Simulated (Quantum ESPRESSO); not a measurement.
# Relaxation of cell and atoms, with input and output: PbHNO₄ (part 1 of 2)

System: PbHNO₄ (P1, 7 atoms in the cell).
Method: Kohn-Sham DFT of a periodic cell, PBEsol, SSSP 1.3 efficiency PBE, no spin polarisation (Quantum ESPRESSO 7.5).

The structure was built on a prototype by a generator; it need not be a known phase.

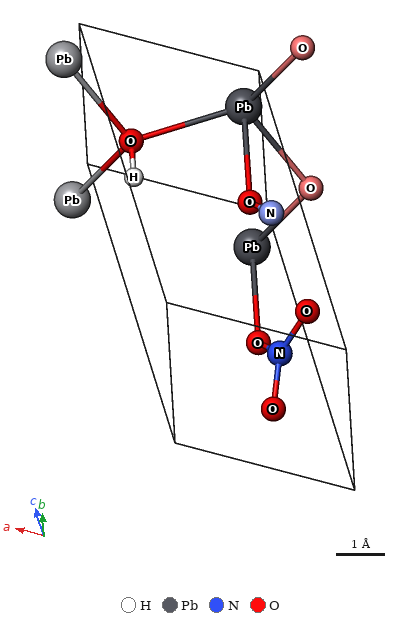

The input geometry (ball-and-stick view of the cell of the calculation, seen at an oblique angle; neighbours outside the cell are drawn fainter). An atom can appear more than once, as a periodic image.

## Results in brief

- outcome: converged
- space group (tolerance 0.01 Å): P1 (1)
- electrons treated: 44
- free energy: −14222.8268 eV
- Fermi energy: 5.137 eV
- gap on the k-point mesh: 2.78 eV
- pressure: 0.00 GPa
- final volume: 94.20 Å³
- largest force (length of the vector) at the end: 0.015 eV/Å
- final cell: a = 4.130 Å, b = 4.198 Å, c = 6.603 Å, α = 72.64°, β = 72.11°, γ = 61.54°
- hardware: 4 threads of AMD EPYC 7571, 128 GiB of memory available, shared host
- wall time: 31 min (CPU time 2 h)
- peak memory: 0.84 GiB

## Notes

Further notes kept with the run: potentials made for another functional. Points of doubt noted for this run: potentials made for another functional. Spin–orbit coupling is left out, which matters for Pb.

## Input
```
&CONTROL
  calculation = 'vc-relax'
  prefix = 'pwscf'
  outdir = './tmp'
  pseudo_dir = './pseudo'
  tprnfor = .true.
  tstress = .true.
  disk_io = 'low'
  nstep = 40
  forc_conv_thr = 0.0004
  etot_conv_thr = 1d-05
/
&SYSTEM
  ibrav = 0
  nat = 7
  ntyp = 4
  ecutwfc = 60
  ecutrho = 480
  nbnd = 31
  input_dft = 'pbesol'
  occupations = 'smearing'
  smearing = 'fd'
  degauss = 0.00367493
/
&ELECTRONS
  conv_thr = 1.4d-09
  electron_maxstep = 120
  mixing_beta = 0.5
/
&IONS
  ion_dynamics = 'bfgs'
/
&CELL
  cell_dynamics = 'bfgs'
  press = 0
  press_conv_thr = 0.3
/
ATOMIC_SPECIES
H      1.0080 H.pbe-rrkjus_psl.1.0.0.UPF
Pb   207.2000 Pb.pbe-dn-kjpaw_psl.0.2.2.UPF
N     14.0070 N.pbe-n-radius_5.UPF
O     15.9990 O.pbe-n-kjpaw_psl.0.1.UPF
CELL_PARAMETERS angstrom
   4.1992300000    0.1111700000    0.1681700000
   1.9160000000    3.8913200000    0.1256800000
   1.7608500000    1.2525900000    6.3726600000
ATOMIC_POSITIONS crystal
H      0.8914500000    0.6820200000    0.6279600000
Pb     0.1442600000    0.9287200000    0.8835200000
N      0.2567000000    0.2886100000    0.3017100000
O      0.8310800000    0.6505600000    0.7840500000
O      0.3869400000    0.2238000000    0.1129500000
O      0.3110400000    0.0357600000    0.4585600000
O      0.0772600000    0.6063300000    0.3227500000
K_POINTS automatic
4 4 3 0 0 0
```

Launch command:
```bash
OMP_NUM_THREADS=1 mpirun -n 4 pw.x -nk 2 -in pw.in > pw.out
```

## Log
```
This program is part of the open-source Quantum ESPRESSO suite
     for quantum simulation of materials; please cite
         "P. Giannozzi et al., J. Phys.:Condens. Matter 21 395502 (2009);
         "P. Giannozzi et al., J. Phys.:Condens. Matter 29 465901 (2017);
         "P. Giannozzi et al., J. Chem. Phys. 152 154105 (2020);
          URL
     in publications or presentations arising from this work. More details at

     file Pb.pbe-dn-kjpaw_psl.0.2.2.UPF: wavefunction(s)  6S renormalized
     file O.pbe-n-kjpaw_psl.0.1.UPF: wavefunction(s)  2P renormalized

     IMPORTANT: XC functional enforced from input :
     Exchange-correlation= PBESOL
                           (   1   4  10   8   0   0   0)
     Any further DFT definition will be discarded
     Please, verify this is what you really want

     K-points division:     npool     =       2
     Subspace diagonalization in iterative solution of the eigenvalue problem:
     a serial algorithm will be used

     --------------------
     sticks:   dense  smooth     PW     G-vecs:    dense   smooth      PW
     Min        1101     552    160                60790    21508    3368
     Max        1102     553    161                60793    21509    3369
     Sum        2203    1105    321               121583    43017    6737

     Using Slab Decomposition

     bravais-lattice index     =            0
     lattice parameter (alat)  =       7.9445  a.u.
     unit-cell volume          =     684.2150 (a.u.)^3
     number of atoms/cell      =            7
     number of atomic types    =            4
     number of electrons       =        44.00
     number of Kohn-Sham states=           31
     kinetic-energy cutoff     =      60.0000  Ry
     charge density cutoff     =     480.0000  Ry
     scf convergence threshold =      1.4E-09
     mixing beta               =       0.5000
     number of iterations used =            8  plain     mixing
     energy convergence thresh.=      1.0E-05
     force convergence thresh. =      4.0E-04
     press convergence thresh. =      3.0E-01
     Exchange-correlation= PBESOL
                           (   1   4  10   8   0   0   0)
     nstep                     =           40

     celldm(1)=   7.944534  celldm(2)=   0.000000  celldm(3)=   0.000000
     celldm(4)=   0.000000  celldm(5)=   0.000000  celldm(6)=   0.000000

     crystal axes: (cart. coord. in units of alat)
               a(1) = (   0.998850   0.026443   0.040002 )
               a(2) = (   0.455749   0.925609   0.029895 )
               a(3) = (   0.418844   0.297947   1.515832 )

     reciprocal axes: (cart. coord. in units 2 pi/alat)
               b(1) = (  1.021705 -0.497103 -0.184602 )
               b(2) = ( -0.020641  1.097315 -0.209981 )
               b(3) = ( -0.026555 -0.008523  0.668716 )

     PseudoPot. # 1 for H  read from file:
     H.pbe-rrkjus_psl.1.0.0.UPF
     Pseudo is Ultrasoft, Zval =  1.0
     Generated using "atomic" code by A. Dal Corso  v.5.1
     Using radial grid of  929 points,  2 beta functions with:
                l(1) =   0
                l(2) =   0
     Q(r) pseudized with 0 coefficients

     PseudoPot. # 2 for Pb read from file:
     Pb.pbe-dn-kjpaw_psl.0.2.2.UPF
     Pseudo is Projector augmented-wave + core cor, Zval = 14.0
     Generated using "atomic" code by A. Dal Corso  v.5.0.99 svn rev. 10869
     Shape of augmentation charge: PSQ
     Using radial grid of 1281 points,  6 beta functions with:
                l(1) =   0
                l(2) =   0
                l(3) =   1
                l(4) =   1
                l(5) =   2
                l(6) =   2
     Q(r) pseudized with 0 coefficients

     PseudoPot. # 3 for N  read from file:
     N.pbe-n-radius_5.UPF
     Pseudo is Ultrasoft + core correction, Zval =  5.0
     Generated using "atomic" code by A. Dal Corso  v.5.1
     Using radial grid of 1085 points,  4 beta functions with:
                l(1) =   0
                l(2) =   0
                l(3) =   1
                l(4) =   1
     Q(r) pseudized with 0 coefficients

     PseudoPot. # 4 for O  read from file:
     O.pbe-n-kjpaw_psl.0.1.UPF
     Pseudo is Projector augmented-wave + core cor, Zval =  6.0
     Generated using "atomic" code by A. Dal Corso  v.5.0.99 svn rev. 10869
     Shape of augmentation charge: BESSEL
     Using radial grid of 1095 points,  4 beta functions with:
                l(1) =   0
                l(2) =   0
                l(3) =   1
                l(4) =   1
     Q(r) pseudized with 0 coefficients

     atomic species   valence    mass     pseudopotential
     H                 1.00     1.00800     H ( 1.00)
     Pb               14.00   207.20000     Pb( 1.00)
     N                 5.00    14.00700     N ( 1.00)
     O                 6.00    15.99900     O ( 1.00)

     No symmetry found

   Cartesian axes

     site n.     atom                  positions (alat units)
         1        H      tau(   1) = (   1.4642722   0.8419556   1.0079306  )
         2        Pb     tau(   2) = (   0.9374150   1.1266884   1.3728029  )
         3        N      tau(   3) = (   0.5143081   0.3638216   0.4762382  )
         4        O      tau(   4) = (   1.4550112   0.8577461   1.2411815  )
         5        O      tau(   5) = (   0.5358000   0.2510364   0.1933820  )
         6        O      tau(   6) = (   0.5190451   0.1779514   0.7086113  )
         7        O      tau(   7) = (   0.4886876   0.6594298   0.5104516  )

     number of k points=    26  Fermi-Dirac smearing, width (Ry)=  0.0037
                       cart. coord. in units 2pi/alat
        k(    1) = (   0.0000000   0.0000000   0.0000000), wk =   0.0416667
        k(    2) = (  -0.0088517  -0.0028409   0.2229054), wk =   0.0833333
        k(    3) = (  -0.0051602   0.2743288  -0.0524954), wk =   0.0833333
        k(    4) = (  -0.0140119   0.2714879   0.1704100), wk =   0.0833333
        k(    5) = (   0.0036914   0.2771697  -0.2754008), wk =   0.0833333
        k(    6) = (   0.0103205  -0.5486576   0.1049907), wk =   0.0416667
        k(    7) = (   0.0014688  -0.5514985   0.3278961), wk =   0.0833333
        k(    8) = (   0.2554262  -0.1242757  -0.0461504), wk =   0.0833333
        k(    9) = (   0.2465745  -0.1271166   0.1767550), wk =   0.0833333
        k(   10) = (   0.2642779  -0.1214347  -0.2690558), wk =   0.0833333
        k(   11) = (   0.2502660   0.1500531  -0.0986458), wk =   0.0833333
        k(   12) = (   0.2414143   0.1472122   0.1242596), wk =   0.0833333
        k(   13) = (   0.2591176   0.1528941  -0.3215512), wk =   0.0833333
        k(   14) = (   0.2657467  -0.6729333   0.0588403), wk =   0.0833333
        k(   15) = (   0.2568950  -0.6757742   0.2817457), wk =   0.0833333
        k(   16) = (   0.2745983  -0.6700924  -0.1640651), wk =   0.0833333
        k(   17) = (   0.2605864  -0.3986045   0.0063450), wk =   0.0833333
        k(   18) = (   0.2517348  -0.4014454   0.2292504), wk =   0.0833333
        k(   19) = (   0.2694381  -0.3957636  -0.2165604), wk =   0.0833333
        k(   20) = (  -0.5108524   0.2485514   0.0923008), wk =   0.0416667
        k(   21) = (  -0.5197041   0.2457104   0.3152062), wk =   0.0833333
        k(   22) = (  -0.5160126   0.5228802   0.0398054), wk =   0.0833333
        k(   23) = (  -0.5248643   0.5200392   0.2627108), wk =   0.0833333
        k(   24) = (  -0.5071610   0.5257211  -0.1831000), wk =   0.0833333
        k(   25) = (  -0.5005320  -0.3001063   0.1972915), wk =   0.0416667
        k(   26) = (  -0.5093836  -0.3029472   0.4201969), wk =   0.0833333

     Dense  grid:   121583 G-vectors     FFT dimensions: (  60,  60,  90)

     Smooth grid:    43017 G-vectors     FFT dimensions: (  40,  45,  64)

     Initial potential from superposition of free atoms

     starting charge      43.9976, renormalised to      44.0000
     Starting wfcs are   30 randomized atomic wfcs +    1 random wfcs
     Checking if some PAW data can be deallocated...

     Self-consistent Calculation

     iteration #  1     ecut=    60.00 Ry     beta= 0.50
     Davidson diagonalization with overlap
     ethr =  1.00E-02,  avg # of iterations =  6.2

     total energy              =   -1044.90689126 Ry
     estimated scf accuracy    <       1.19876935 Ry

     iteration #  2     ecut=    60.00 Ry     beta= 0.50
     Davidson diagonalization with overlap
     ethr =  2.72E-03,  avg # of iterations =  2.1

     total energy              =   -1045.21620265 Ry
     estimated scf accuracy    <       0.62742295 Ry

     iteration #  3     ecut=    60.00 Ry     beta= 0.50
     Davidson diagonalization with overlap
     ethr =  1.43E-03,  avg # of iterations =  2.0

     total energy              =   -1045.34179125 Ry
     estimated scf accuracy    <       0.05518360 Ry

     iteration #  4     ecut=    60.00 Ry     beta= 0.50
     Davidson diagonalization with overlap
     ethr =  1.25E-04,  avg # of iterations =  6.8

     total energy              =   -1045.35116178 Ry
     estimated scf accuracy    <       0.00709483 Ry

     iteration #  5     ecut=    60.00 Ry     beta= 0.50
     Davidson diagonalization with overlap
     ethr =  1.61E-05,  avg # of iterations =  6.8

     total energy              =   -1045.35417761 Ry
     estimated scf accuracy    <       0.00244506 Ry

     iteration #  6     ecut=    60.00 Ry     beta= 0.50
     Davidson diagonalization with overlap
     ethr =  5.56E-06,  avg # of iterations =  2.9

     total energy              =   -1045.35474913 Ry
     estimated scf accuracy    <       0.00056733 Ry

     iteration #  7     ecut=    60.00 Ry     beta= 0.50
     Davidson diagonalization with overlap
     ethr =  1.29E-06,  avg # of iterations =  4.8

     total energy              =   -1045.35490878 Ry
     estimated scf accuracy    <       0.00002118 Ry

     iteration #  8     ecut=    60.00 Ry     beta= 0.50
     Davidson diagonalization with overlap
     ethr =  4.81E-08,  avg # of iterations =  5.3

     total energy              =   -1045.35493534 Ry
     estimated scf accuracy    <       0.00000792 Ry

     iteration #  9     ecut=    60.00 Ry     beta= 0.50
     Davidson diagonalization with overlap
     ethr =  1.80E-08,  avg # of iterations =  2.2

     total energy              =   -1045.35493672 Ry
     estimated scf accuracy    <       0.00000159 Ry

     iteration # 10     ecut=    60.00 Ry     beta= 0.50
     Davidson diagonalization with overlap
     ethr =  3.62E-09,  avg # of iterations =  4.3

     total energy              =   -1045.35493729 Ry
     estimated scf accuracy    <       0.00000036 Ry

[... 248 further cycles ...]
     iteration #  7     ecut=    60.00 Ry     beta= 0.50
     Davidson diagonalization with overlap
     ethr =  1.10E-06,  avg # of iterations =  5.2

     total energy              =   -1045.35843390 Ry
     estimated scf accuracy    <       0.00019220 Ry

     iteration #  8     ecut=    60.00 Ry     beta= 0.50
     Davidson diagonalization with overlap
     ethr =  4.37E-07,  avg # of iterations =  1.1

     total energy              =   -1045.35847485 Ry
     estimated scf accuracy    <       0.00010359 Ry

     iteration #  9     ecut=    60.00 Ry     beta= 0.50
     Davidson diagonalization with overlap
     ethr =  2.35E-07,  avg # of iterations =  3.7

     total energy              =   -1045.35847869 Ry
     estimated scf accuracy    <       0.00002259 Ry

     iteration # 10     ecut=    60.00 Ry     beta= 0.50
     Davidson diagonalization with overlap
     ethr =  5.13E-08,  avg # of iterations =  3.3

     total energy              =   -1045.35848345 Ry
     estimated scf accuracy    <       0.00000055 Ry

     iteration # 11     ecut=    60.00 Ry     beta= 0.50
     Davidson diagonalization with overlap
     ethr =  1.24E-09,  avg # of iterations =  7.6

     total energy              =   -1045.35848700 Ry
     estimated scf accuracy    <       0.00000040 Ry

     iteration # 12     ecut=    60.00 Ry     beta= 0.50
     Davidson diagonalization with overlap
     ethr =  9.18E-10,  avg # of iterations =  2.0

     total energy              =   -1045.35848687 Ry
     estimated scf accuracy    <          2.6E-09 Ry

     iteration # 13     ecut=    60.00 Ry     beta= 0.50
     Davidson diagonalization with overlap
     ethr =  6.02E-12,  avg # of iterations =  8.1

     total energy              =   -1045.35848660 Ry
     estimated scf accuracy    <          5.9E-09 Ry

     iteration # 14     ecut=    60.00 Ry     beta= 0.50
     Davidson diagonalization with overlap
     ethr =  6.02E-12,  avg # of iterations =  4.9

     total energy              =   -1045.35848662 Ry
     estimated scf accuracy    <          4.1E-11 Ry

     iteration # 15     ecut=    60.00 Ry     beta= 0.50
     Davidson diagonalization with overlap
     ethr =  1.00E-13,  avg # of iterations =  6.0

     total energy              =   -1045.35848665 Ry
     estimated scf accuracy    <          5.2E-11 Ry

     iteration # 16     ecut=    60.00 Ry     beta= 0.50
     Davidson diagonalization with overlap
     ethr =  1.00E-13,  avg # of iterations =  2.0

     End of self-consistent calculation

          k = 0.0000 0.0000 0.0000 (  4995 PWs)   bands (ev):
```
